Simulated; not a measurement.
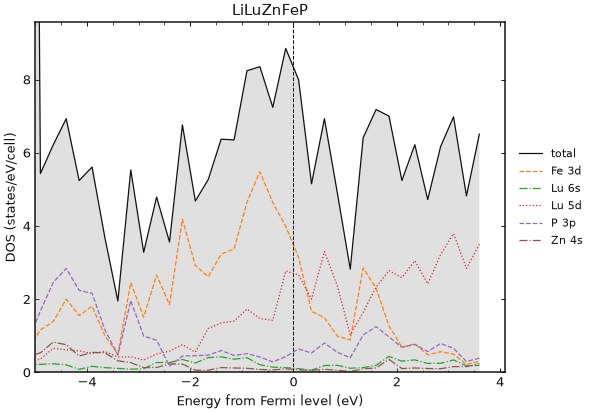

Density of states. Energies are counted from the Fermi level. The partial curves are projected on Löwdin-orthogonalised atomic shells.

System: LiLuZnFeP (interface cell), 10 atoms in the cell.

```cif
data_structure
_symmetry_space_group_name_H-M 'P 1'
_symmetry_Int_Tables_number 1
_cell_length_a 3.5376
_cell_length_b 3.4946
_cell_length_c 13.4637
_cell_angle_alpha 90.736
_cell_angle_beta 89.085
_cell_angle_gamma 88.595
_cell_volume 166.36
loop_
_atom_site_label
_atom_site_type_symbol
_atom_site_fract_x
_atom_site_fract_y
_atom_site_fract_z
_atom_site_occupancy
Fe1 Fe 0.36359 0.49153 0.21840 1
Fe2 Fe 0.90688 0.97042 0.22921 1
Li1 Li 0.84674 0.48840 0.12599 1
Li2 Li 0.37581 0.04073 0.33513 1
P1 P 0.88984 0.46209 0.33196 1
P2 P 0.36559 0.00695 0.12365 1
Lu1 Lu 0.83164 0.29566 0.66587 1
Lu2 Lu 0.84417 0.31655 0.92661 1
Zn1 Zn 0.38355 0.82969 0.56329 1
Zn2 Zn 0.27947 0.74969 0.80845 1
```

DFT with r2SCAN, PAW plane waves, no spin polarisation, 5×5×2 k mesh, 500 eV cutoff.

**What is the density of states at the Fermi level?**

It is a metal. The density of states at the Fermi level is about 8.4 per eV and cell (mean within 0.25 eV), or 0.84 per atom.

**What carries the states at the Fermi level?**

By projected weight, the states within 0.3 eV of the Fermi level are Fe 3d (50 %) and Lu 5d (35 %).

The run has no spin polarisation, so a magnetic state may lie lower. The atoms aren't at rest in this cell (largest force 2.6 eV/Å), so the relaxed material can differ. Spin-orbit coupling is left out, which matters for Lu.

Cost: the run behind this (10 atoms in its input) needed 27 s on 2 threads (processor not recorded). The program was a development build.
